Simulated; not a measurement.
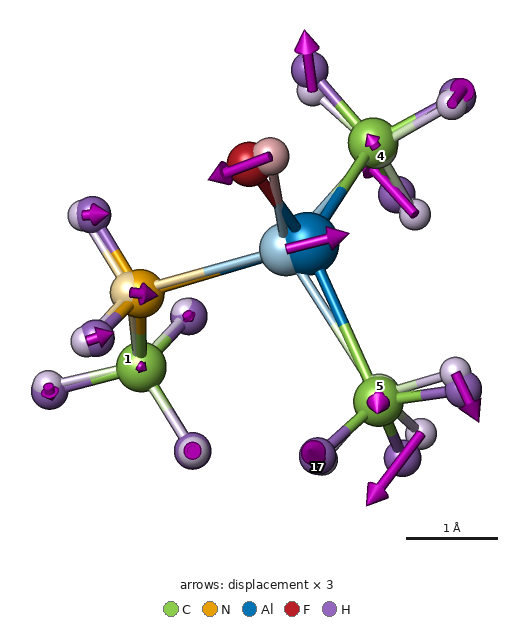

This is a relaxation of C3H11AlFN (coarse preliminary run). The starting structure is drawn faded, the final one solid; purple arrows show the displacements, 3 times their true length. The two geometries are superimposed by the best rigid fit.

Style: ball-and-stick. Shown at a tilt.

The start comes from a force field.

Method: RKS PBE-D4/def2-SVP. Settings: force threshold 0.03 eV/Å; at most 200 steps.

What happened in the run?

Answer. Over 7 geometry steps the energy falls by 89.9 kJ/mol. The largest force component goes from 4 to 0.022 eV/Å. An H atom moves most after the best rigid fit: 0.36 Å. By element the largest moves are H 0.36 Å, F 0.28 Å, Al 0.25 Å, C 0.12 Å, N 0.11 Å. Near-neighbour distances that change, for instance: Al–N 1.921 → 2.079 Å, Al–C 2.091 → 1.978 Å, C–H 1.025 → 1.113 Å, Al–F 1.798 → 1.714 Å. Bond angles that change, for instance: N–Al–F 110.5° → 94.7°, C–Al–C 109.9° → 122.3°, H–C–H 116.0° → 106.0°.

Cost: the run behind this (17 atoms in its input) took 15 s of wall time on 4 threads of Arm Neoverse V2. Launch command: `dft run in.yaml --threads 4 --pin off --events-out ev --progress --plain --max-ram 11315MiB`. The host was shared, so the time is rough. The program was a development build.
